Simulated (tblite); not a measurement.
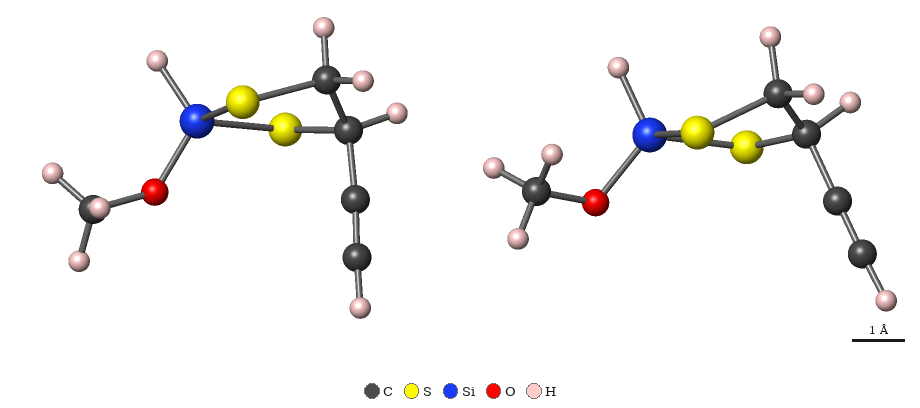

Two geometries of C₅H₈OS₂Si, drawn at one scale. One is the start of a relaxation, the other its converged end. The picture is a ball-and-stick view, seen at a tilt.

Computed with GFN2-xTB geometry optimisation, gas phase (tblite 0.8.0). 

Question: Which of the two is the end point?

Answer: The left one is the relaxed one. Over 116 geometry steps the energy falls by 75.4 kJ/mol. An H atom moves most after the best rigid fit: 1.29 Å. Largest moves by element: H 1.29 Å, C 0.88 Å, S 0.60 Å, O 0.48 Å, Si 0.32 Å. Some distances before and after: O–Si 1.694 → 1.605 Å, C–S 1.781 → 1.852 Å, C–C 1.458 → 1.521 Å, C–C 1.494 → 1.442 Å. Among the angles between lasting bonds that change: Si–O–C 108.7° → 128.2°, S–Si–S 93.6° → 101.8°, C–S–Si 101.4° → 95.4°. Among other motions, torsion angles change about C–O by about 40°. Cost: 1.1 s on 1 thread of Arm Neoverse V2, with other jobs on the host.
